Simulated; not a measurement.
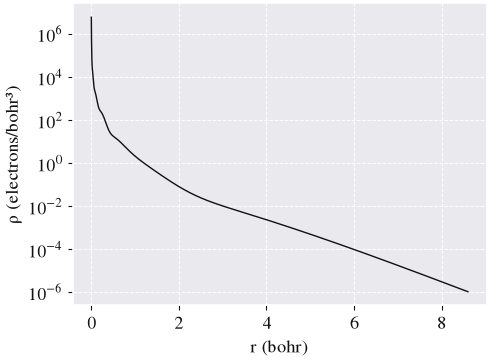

The lawrencium ion Lr⁺; electrons: [Xe] 4f14 5d10 5f14 6s1.75 6p6 6d0.25 7s2 (6s: 1 up, 0.75 down, 6d: 0.25 up, 0 down). All numbers are computed, not measured: scalar-relativistic Kohn-Sham, PBE, spin-polarised, spherical densities, point nucleus (the in-house radial solver).

The plot shows the electron density ρ(r) on a logarithmic scale.

### Read the plot.

The density falls from 6.1×10⁶ electrons/bohr³ at the inner end (r = 0.00049 bohr) to 0.001 at r = 4.57 bohr, a common measure of the size of an atom or ion. The steps in the slope mark the shells; the radial density has its minima at 0.014, 0.063, 0.18 and 0.49 bohr.

The run behind this took 0.58 s of wall time on one thread (processor not recorded).
